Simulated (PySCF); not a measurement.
# n-ethylpropylamine (C₅H₁₃N): runs on many settings

Aim: see how n-ethylpropylamine (C₅H₁₃N) (`CCCNCC`) answers to the choice of functional, basis, grid and SCF options.

Programs: PySCF 2.14.0, with density-fitted response routines of our own. Each step states its level of theory. These are calculated values for one molecule, in the gas phase or a continuum, unless marked as measured. Atoms count from 0, in the outputs and in this text.

## 1. The starting structure

19 atoms, charge 0, multiplicity 1; geometry from: GFN2-xTB.

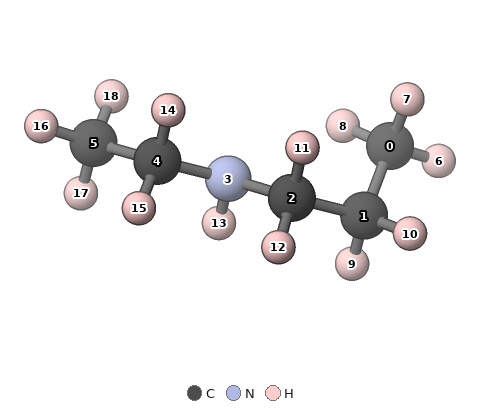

As it starts; carbon dark grey, nitrogen light blue, hydrogen pink, atoms numbered.

## 2. Nuclear shieldings: PBE0/pcSseg-1

Job settings and geometry (Å):

```
{"job": {"kind": "nmr", "xc": "PBE0", "basis": "pcSseg-1"}, "charge": 0, "multiplicity": 1}
C     -2.324677     0.995201    -0.440912
C     -1.999371    -0.480444    -0.250123
C     -0.567898    -0.797487    -0.675762
N      0.379126    -0.065940     0.141489
C      1.764137    -0.313596    -0.203623
C      2.684724     0.472487     0.719077
H     -3.316228     1.222962    -0.056790
H     -2.293647     1.255721    -1.496086
H     -1.592106     1.602405     0.082947
H     -2.125440    -0.748866     0.801733
H     -2.687999    -1.093314    -0.835444
H     -0.416722    -0.483399    -1.713774
H     -0.402505    -1.891497    -0.630979
H      0.228154    -0.297505     1.120289
H      1.908240     0.017407    -1.237285
H      2.022434    -1.388931    -0.160223
H      3.721519     0.338650     0.422373
H      2.572375     0.136056     1.747874
H      2.436081     1.529339     0.672920
```

Method: GIAO PBE0/pcSseg-1 NMR shielding, non-relativistic, gas phase.

On the command line:

```console
OMP_NUM_THREADS=1 python probes_run.py task.json out
```

This one command runs all jobs of the session in turn.

What it wrote:

```text
coarse grid: 14552 points
cycle   1  E = -252.6742873901  dE =  3.945e-01  |g| = 4.439e-01  |ddm| = 3.548e+00
cycle   2  E = -252.6618203459  dE =  1.247e-02  |g| = 5.120e-01  |ddm| = 9.082e-01
cycle   3  E = -252.7269295844  dE = -6.511e-02  |g| = 4.659e-02  |ddm| = 5.105e-01
cycle   4  E = -252.7272390982  dE = -3.095e-04  |g| = 2.564e-02  |ddm| = 5.498e-02
cycle   5  E = -252.7273744732  dE = -1.354e-04  |g| = 3.920e-03  |ddm| = 2.253e-02
cycle   6  E = -252.7273775852  dE = -3.112e-06  |g| = 8.265e-04  |ddm| = 3.486e-03
final grid: 136872 points
cycle   7  E = -252.7625053359  dE = -4.072e-05  |g| = 9.206e-03  |ddm| = 2.922e-02
cycle   8  E = -252.7624987555  dE =  6.580e-06  |g| = 1.059e-02  |ddm| = 1.723e-02
cycle   9  E = -252.7625273330  dE = -2.858e-05  |g| = 6.231e-04  |ddm| = 9.423e-03
cycle  10  E = -252.7625274044  dE = -7.137e-08  |g| = 2.422e-04  |ddm| = 7.132e-04
cycle  11  E = -252.7625274158  dE = -1.145e-08  |g| = 3.771e-05  |ddm| = 1.945e-04
cycle  12  E = -252.7625274161  dE = -2.918e-10  |g| = 1.116e-05  |ddm| = 4.725e-05
converged SCF energy = -252.7625274161

GIAO shielding tensors (ppm)
atom      isotropic    diamagn.    paramagn.     s11        s22        s33       span
  0 C      172.608     246.972     -74.364    158.046    172.900    186.879     28.833
  1 C      158.261     247.759     -89.498    151.878    154.033    168.873     16.995
  2 C      130.895     246.573    -115.679    110.919    127.740    154.025     43.106
  3 N      198.107     322.519    -124.412    147.073    209.080    238.167     91.094
  4 C      137.072     244.852    -107.780    116.165    127.279    167.773     51.607
  5 C      168.524     246.161     -77.636    154.314    164.197    187.062     32.748
  6 H       30.768      28.211       2.557     26.253     28.083     37.967     11.714
  7 H       31.031      29.785       1.246     27.179     28.561     37.353     10.174
  8 H       29.714      31.221      -1.507     23.916     30.842     34.383     10.466
  9 H       30.458      31.922      -1.464     26.406     29.271     35.699      9.293
 10 H       30.086      29.881       0.204     25.265     28.439     36.554     11.289
 11 H       29.317      32.578      -3.261     25.614     28.695     33.643      8.029
 12 H       28.597      31.618      -3.021     24.115     27.795     33.880      9.765
 13 H       32.507      37.062      -4.555     24.021     34.845     38.656     14.636
 14 H       29.130      31.269      -2.139     24.741     28.653     33.995      9.253
 15 H       28.780      30.522      -1.742     24.513     27.692     34.136      9.622
 16 H       30.481      27.245       3.236     26.242     27.591     37.612     11.370
 17 H       30.746      29.782       0.964     26.894     29.071     36.273      9.379
 18 H       30.233      29.716       0.517     26.300     28.703     35.698      9.398
```

Wall time 40 s (1 thread of Arm Neoverse N1, shared host); peak memory 0.75 GiB.

Shifts follow as δ = σ(reference) − σ, with reference shieldings (ppm) from runs at the same level and on the same kind of geometry: 1H TMS 31.72, 13C TMS 186.9, 15N NH3 267.7. The references are single molecules in the gas phase, so shifts against H2O, NH3, PH3, H3PO4 or CFCl3 are not on the usual liquid scales and can be off by tens of ppm. Atoms listed in one row are averaged.

| atoms | environment | σ (ppm) | δ (ppm) | δ scaled to CDCl3 |
| --- | --- | --- | --- | --- |
| C2 | sp3 CH2 bonded to N | 130.9 | 56.0 | 52.8 |
| C4 | sp3 CH2 bonded to N | 137.1 | 49.9 | 46.7 |
| C1 | sp3 CH2 | 158.3 | 28.7 | 26.1 |
| C5 | methyl carbon | 168.5 | 18.4 | 16.0 |
| C0 | methyl carbon | 172.6 | 14.3 | 12.1 |
| H14, H15 | hydrogen on an sp3 CH2 bonded to N | 28.95 | 2.76 | 2.71 |
| H11, H12 | hydrogen on an sp3 CH2 bonded to N | 28.96 | 2.76 | 2.71 |
| H9, H10 | hydrogen on an sp3 CH2 | 30.27 | 1.44 | 1.47 |
| H16, H17, H18 | hydrogen on a methyl carbon | 30.49 | 1.23 | 1.27 |
| H6, H7, H8 | hydrogen on a methyl carbon | 30.50 | 1.21 | 1.25 |
| H13 | hydrogen on an amine nitrogen | 32.51 | -0.79 | – |
| N3 | amine nitrogen | 198.1 | 69.6 | – |

The scaled column applies a straight-line fit of computed shieldings to shifts measured in CDCl3 (root-mean-square error 0.16 ppm for H, 1.9 ppm for C).

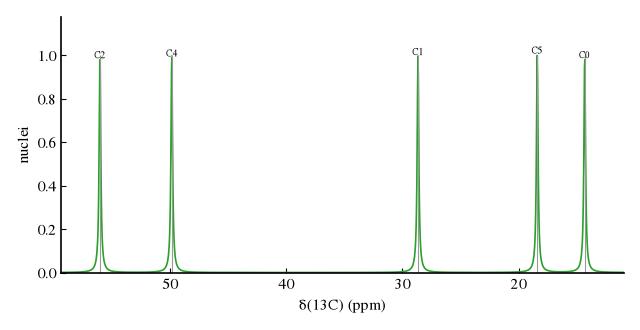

13C lines at the computed shifts, without couplings. Lines are broadened to a width of 0.17 ppm (Lorentzian).

The run also stored atomic charges by several schemes (e):

| atoms | Mulliken | IAO | Hirshfeld | ESP fit |
| --- | --- | --- | --- | --- |
| C0 | -0.27 | -0.42 | -0.12 | -0.16 |
| C1 | -0.27 | -0.25 | -0.07 | 0.05 |
| C2 | -0.05 | -0.14 | -0.03 | 0.03 |
| N3 | -0.52 | -0.42 | -0.15 | -0.55 |
| C4 | -0.08 | -0.14 | -0.02 | 0.23 |
| C5 | -0.27 | -0.42 | -0.12 | -0.38 |

ESP fit charges:

C0 -0.16; C1 0.05; C2 0.03; N3 -0.55; C4 0.23; C5 -0.38; H6 0.04; H7 0.05; H8 0.01; H9 0.01; H10 0.00; H11 0.06; H12 -0.01; H13 0.31; H14 0.03; H15 -0.01; H16 0.10; H17 0.10; H18 0.09

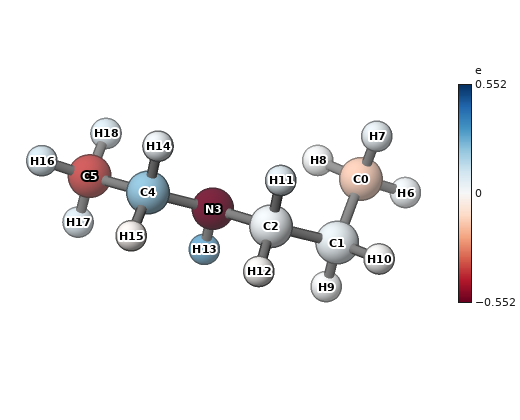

ESP fit charges, as colours on the atoms.

Mayer bond orders: C0–C1 1.05, C1–C2 1.05, C2–N3 0.97, N3–C4 0.97, C4–C5 1.06.

Orbitals, density, ELF and potential are computed afterwards from the orbital file.

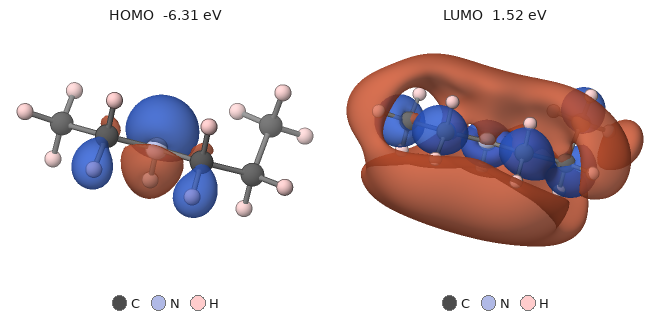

Frontier orbitals at PBE0/pcSseg-1; each surface holds 70 % of the orbital's density, blue and red mark the sign.

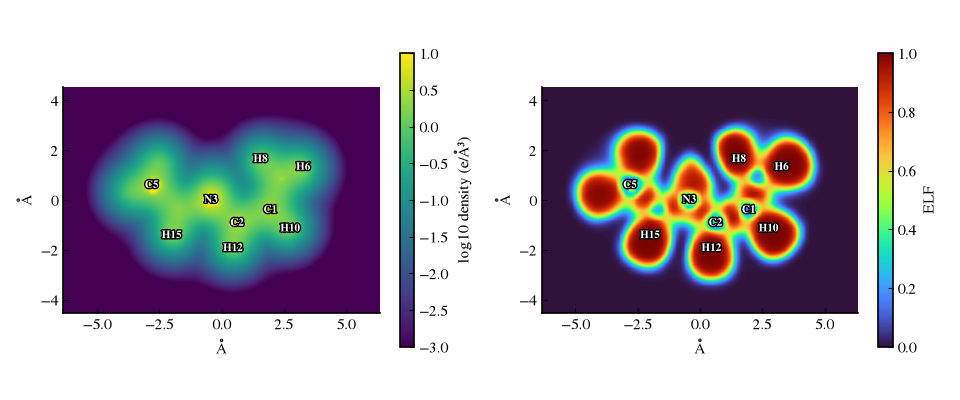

Density (left) and ELF (right) in a plane through or near 9 of the atoms.

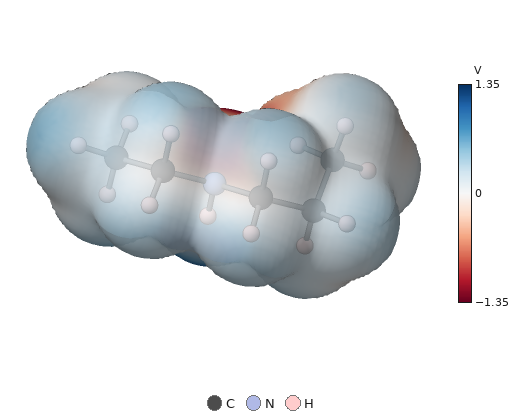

Electrostatic potential on the surface of density 0.002 e/bohr³; red is low, blue high. It runs from -1.35 V near N3 to 1.07 V near H13.

## 3. Ultraviolet spectrum: PBE0/def2-SVPD

The job, as its differences from that of step 2:

```diff
@@ -1,2 +1,2 @@
-{"job": {"kind": "nmr", "xc": "PBE0", "basis": "pcSseg-1"}, "charge": 0, "multiplicity": 1}
+{"job": {"kind": "uv", "xc": "PBE0", "basis": "def2-SVPD", "nstates": 6, "ntriplets": 2}, "charge": 0, "multiplicity": 1}
 C     -2.324677     0.995201    -0.440912
```

With the program's defaults for keys left out, this is: TDDFT PBE0/def2-SVPD, vertical, gas phase, core orbitals frozen in the response.

What it wrote:

```text
coarse grid: 14552 points
cycle   1  E = -252.5465140980  dE =  3.352e-01  |g| = 4.237e-01  |ddm| = 5.535e+00
cycle   2  E = -252.5326778508  dE =  1.384e-02  |g| = 4.997e-01  |ddm| = 1.409e+00
cycle   3  E = -252.5962546620  dE = -6.358e-02  |g| = 5.023e-02  |ddm| = 6.663e-01
cycle   4  E = -252.5966476765  dE = -3.930e-04  |g| = 2.753e-02  |ddm| = 9.387e-02
cycle   5  E = -252.5968120500  dE = -1.644e-04  |g| = 3.854e-03  |ddm| = 3.676e-02
cycle   6  E = -252.5968153289  dE = -3.279e-06  |g| = 8.952e-04  |ddm| = 9.365e-03
final grid: 136872 points
cycle   7  E = -252.6311058001  dE = -4.974e-05  |g| = 8.880e-03  |ddm| = 1.326e-01
cycle   8  E = -252.6310991990  dE =  6.601e-06  |g| = 1.026e-02  |ddm| = 2.485e-02
cycle   9  E = -252.6311267041  dE = -2.751e-05  |g| = 7.330e-04  |ddm| = 1.280e-02
cycle  10  E = -252.6311268127  dE = -1.086e-07  |g| = 2.538e-04  |ddm| = 1.277e-03
cycle  11  E = -252.6311268259  dE = -1.323e-08  |g| = 4.516e-05  |ddm| = 3.683e-04
cycle  12  E = -252.6311268264  dE = -4.710e-10  |g| = 1.311e-05  |ddm| = 1.203e-04
converged SCF energy = -252.6311268264

Static polarisability (au): isotropic 72.995, principal 64.298 70.490 84.196

Singlet excitations
state   eV       nm        f      main configurations
  1   5.9232    209.3   0.00442   H->L 0.95
  2   6.5798    188.4   0.02059   H->L+2 0.71, H->L+1 0.17, H->L+3 0.10
  3   6.5896    188.2   0.02785   H->L+1 0.80, H->L+2 0.18
  4   6.8982    179.7   0.04302   H->L+3 0.85, H->L+2 0.09
  5   7.4460    166.5   0.00156   H->L+4 0.93
  6   7.7425    160.1   0.02380   H->L+5 0.94

Triplet excitations (Tamm-Dancoff, eV): 5.7005 6.4398
```

It took 60 s on 1 thread of Arm Neoverse N1, shared host; peak memory 0.85 GiB.

The orbitals next to the gap, with their largest atomic shares:

| orbital | eV | atoms |
| --- | --- | --- |
| HOMO−3 | -9.47 | C0 17 %, C1 16 %, C4 11 % |
| HOMO−2 | -9.31 | C1 25 %, C0 16 %, H9 15 % |
| HOMO−1 | -9.12 | C1 20 %, C2 18 %, C0 14 % |
| HOMO | -6.37 | N3 58 %, C4 10 %, C2 9 % |
| LUMO | 0.79 | C5 13 %, C4 12 %, C2 9 % |
| LUMO+1 | 1.23 | C5 16 %, C1 12 %, H10 9 % |
| LUMO+2 | 1.44 | H11 13 %, H14 12 %, H13 11 % |

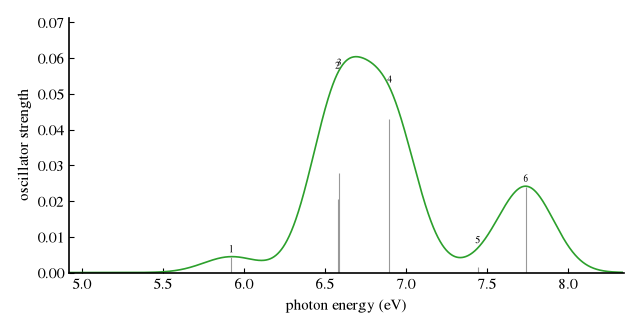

Absorption spectrum from the 6 singlet states computed; above the last one it falls off for lack of states. Lines are broadened to a width of 0.40 eV (Gaussian).

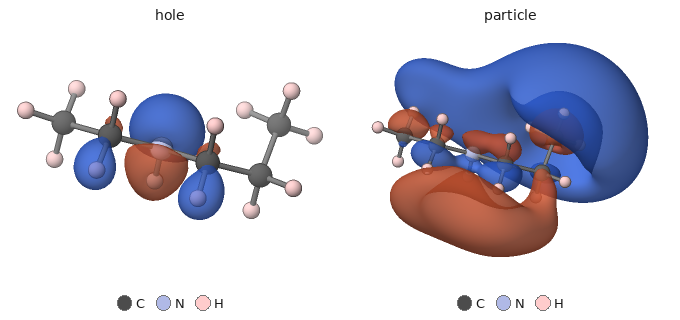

Leading natural transition orbitals of singlet state 4: the electron leaves the hole (left) for the particle orbital (right).

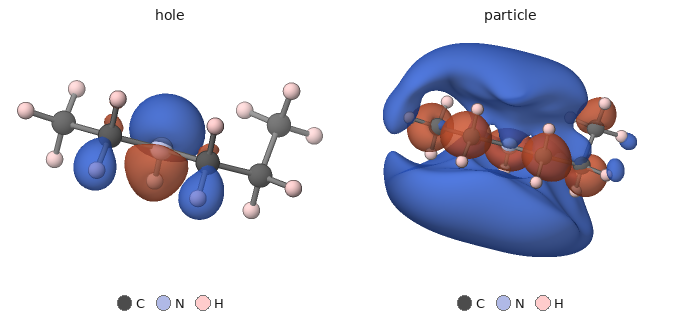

Leading natural transition orbitals of singlet state 1: the electron leaves the hole (left) for the particle orbital (right).

Ground-state properties from the same run:

| property | computed |
| --- | --- |
| dipole moment (D) | 0.90 |
| polarisability (Å³) | 10.82 |
| HOMO–LUMO gap (eV) | 7.16 |
| −ε(HOMO) (eV) | 6.37 |

## 4. Shielding tensors: BP86/6-31G

The job, as its differences from that of step 3:

```diff
@@ -1,2 +1,2 @@
-{"job": {"kind": "uv", "xc": "PBE0", "basis": "def2-SVPD", "nstates": 6, "ntriplets": 2}, "charge": 0, "multiplicity": 1}
+{"job": {"kind": "nmr", "xc": "BP86", "basis": "6-31G", "pop": false}, "charge": 0, "multiplicity": 1}
 C     -2.324677     0.995201    -0.440912
```

Level: GIAO BP86/6-31G NMR shielding, non-relativistic, gas phase.

What it wrote:

```text
coarse grid: 14552 points
cycle   1  E = -252.9831160039  dE =  3.021e-01  |g| = 6.307e-01  |ddm| = 3.657e+00
cycle   2  E = -252.8443754610  dE =  1.387e-01  |g| = 9.614e-01  |ddm| = 2.039e+00
cycle   3  E = -253.0940003960  dE = -2.496e-01  |g| = 9.273e-02  |ddm| = 1.339e+00
cycle   4  E = -253.0957748989  dE = -1.775e-03  |g| = 3.472e-02  |ddm| = 1.497e-01
cycle   5  E = -253.0960407870  dE = -2.659e-04  |g| = 3.622e-03  |ddm| = 3.573e-02
cycle   6  E = -253.0960448018  dE = -4.015e-06  |g| = 1.459e-03  |ddm| = 8.573e-03
final grid: 136872 points
cycle   7  E = -253.0284985203  dE = -2.741e-05  |g| = 7.932e-03  |ddm| = 2.942e-02
cycle   8  E = -253.0284784204  dE =  2.010e-05  |g| = 1.150e-02  |ddm| = 2.091e-02
cycle   9  E = -253.0285153515  dE = -3.693e-05  |g| = 4.733e-04  |ddm| = 1.287e-02
cycle  10  E = -253.0285153608  dE = -9.257e-09  |g| = 2.359e-04  |ddm| = 9.480e-04
cycle  11  E = -253.0285154131  dE = -5.227e-08  |g| = 2.702e-05  |ddm| = 2.312e-04
cycle  12  E = -253.0285154132  dE = -1.670e-10  |g| = 1.191e-05  |ddm| = 4.779e-05
converged SCF energy = -253.0285154132

GIAO shielding tensors (ppm)
atom      isotropic    diamagn.    paramagn.     s11        s22        s33       span
  0 C      181.800     245.751     -63.951    167.932    181.923    195.545     27.613
  1 C      168.423     242.286     -73.863    161.740    164.344    179.186     17.446
  2 C      142.014     241.893     -99.878    121.144    138.814    166.084     44.940
  3 N      199.318     316.147    -116.830    155.367    208.628    233.958     78.591
  4 C      148.422     241.368     -92.946    126.947    139.245    179.073     52.127
  5 C      178.645     246.256     -67.611    164.978    174.622    196.335     31.358
  6 H       31.974      29.669       2.306     27.602     29.576     38.745     11.143
  7 H       32.018      30.032       1.986     28.263     29.827     37.964      9.701
  8 H       30.528      29.186       1.342     24.732     31.914     34.940     10.208
  9 H       31.430      30.516       0.914     27.421     30.439     36.429      9.008
 10 H       31.150      30.352       0.798     26.583     29.674     37.191     10.608
 11 H       30.135      31.088      -0.953     26.483     29.673     34.248      7.765
 12 H       29.700      30.299      -0.599     25.469     28.937     34.695      9.226
 13 H       33.473      33.559      -0.086     25.072     35.856     39.491     14.419
 14 H       30.038      30.414      -0.376     25.637     29.731     34.748      9.111
 15 H       29.791      29.969      -0.178     25.659     28.834     34.880      9.221
 16 H       31.696      29.294       2.402     27.576     29.142     38.371     10.795
 17 H       31.904      29.979       1.924     28.236     30.332     37.143      8.907
 18 H       31.213      29.229       1.984     27.372     29.754     36.513      9.141
```

Wall time 18 s (1 thread of Arm Neoverse N1, shared host).

In short: δ C2 54.9, C4 48.5, C1 28.5, C5 18.3, H14 3.06, H11 3.06 ppm (means over like atoms).

(Continued in part 2 of 2.)
